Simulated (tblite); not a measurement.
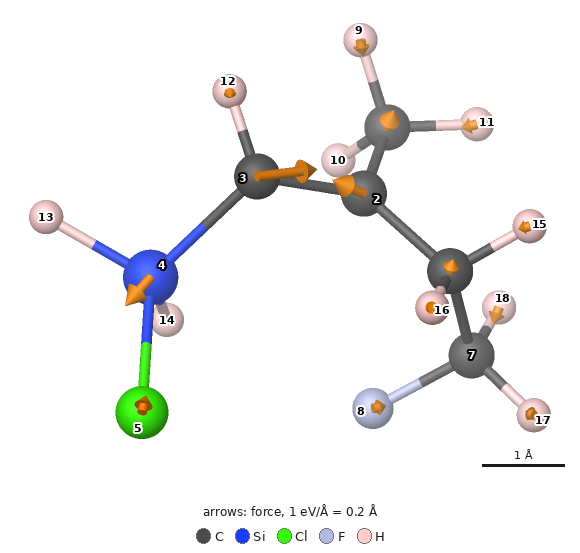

Starting geometry of C5H10ClFSi (charge +1, multiplicity 2) with the computed forces as orange arrows. A ball-and-stick model, seen at a tilt.

The calculation used GFN2-xTB geometry optimisation, gas phase in tblite 0.8.0. 

Question: Is this structure relaxed? If not, where do the atoms go?

Answer: It isn't relaxed: the largest force vector, on a C atom, is 4.55 eV/Å. The final displacements have little in common with the starting forces (cosine between the two patterns 0.18). After 98 geometry steps the energy has fallen by 30.1 kcal/mol. The atom that moves furthest after the best rigid fit is the Cl atom (1.02 Å). Largest moves by element: Cl 1.02 Å, H 0.98 Å, C 0.78 Å, Si 0.36 Å, F 0.33 Å. Near-neighbour distances that change, for instance: C–C 1.490 → 1.336 Å, Cl–Si 2.100 → 2.000 Å, C–Si 1.862 → 1.957 Å, C–H 1.127 → 1.088 Å. Bond angles that change, for instance: C–C–Si 113.1° → 128.4°, H–Si–H 107.0° → 116.8°, C–C–H 110.8° → 120.5°. Among other motions, groups turn about C–C by about 20°. Cost: 3.3 s on 1 thread of AMD EPYC (shared host).
